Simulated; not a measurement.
Input of the run:

```
crystal:
  lattice:
    - [6.527234, 0.0, 0.0]
    - [-3.263617, 5.652755, 0.0]
    - [0.0, -3.768499, 5.565781]
  atoms:
    - { symbol: Si, position: [0.01019, 0.6638, 0.67399] }
    - { symbol: Si, position: [0.01019, 0.02038, 0.67399] }
    - { symbol: Si, position: [0.65361, 0.6638, 0.67399] }
    - { symbol: Si, position: [0.98981, 0.3362, 0.32601] }
    - { symbol: Si, position: [0.34639, 0.3362, 0.32601] }
    - { symbol: Si, position: [0.98981, 0.97962, 0.32601] }
    - { symbol: Si, position: [0.22118, 0.85178, 0.07296] }
    - { symbol: Si, position: [0.22118, 0.44236, 0.07296] }
    - { symbol: Si, position: [0.6306, 0.85178, 0.07296] }
    - { symbol: Si, position: [0.77882, 0.14822, 0.92704] }
    - { symbol: Si, position: [0.3694, 0.14822, 0.92704] }
    - { symbol: Si, position: [0.77882, 0.55764, 0.92704] }
  symmetry: { tolerance: 0.0003 }
kpoints:
  mp_grid: { grid: [6, 7, 6], shift: [0, 0, 0] }
magnetization:
  spin_polarized: false
scf:
  occupations: { method: gaussian, width: 0.2656 }
  lower_state_search: "off"
  max_iter: 200
hamiltonian:
  pseudopotentials: { kind: paw }
  xc: pbe
basis:
  ecutwfc: 420
  fft_grid_basis: typed
output:
  forces: true
  stress: true
  eigenvalues: true
  bader: true
  populations: true
  elf: true
  write_potential: true
  volumetric_format: npy
  dos:
    e_range: [-12, 8]
    de: 0.05
    projected: { site_lists: { Si: [Si] } }
checkpoint:
  read: saved_state
```

What will the density of states look like?

It is a metal. The density of states at the Fermi level is about 6.5 per eV and cell (mean within 0.25 eV), or 0.54 per atom. By projected weight, the states within 0.3 eV of the Fermi level are Si 3p (75 %) and Si 3s (25 %). The tallest peak in the window is at −4.2 eV; by projected weight it is Si 3p almost alone.

The structure was built from a prototype or by substitution, so it need not be a known phase. The atoms aren't at rest in this cell (largest force 2.5 eV/Å), so the relaxed material can differ. The cell is at 17 GPa in this functional.

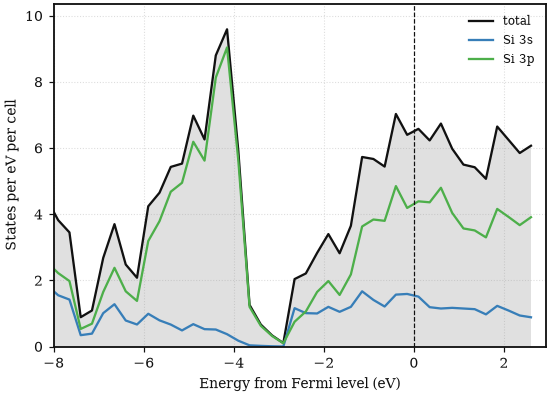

Density of states. Energies are counted from the Fermi level. The partial curves are projected on Löwdin-orthogonalised atomic shells.

(Drawn from a calculation with the program.)

Cost: the run behind this (12 atoms in its input) needed 3.3 min on one thread (processor not recorded). The program was a development build.
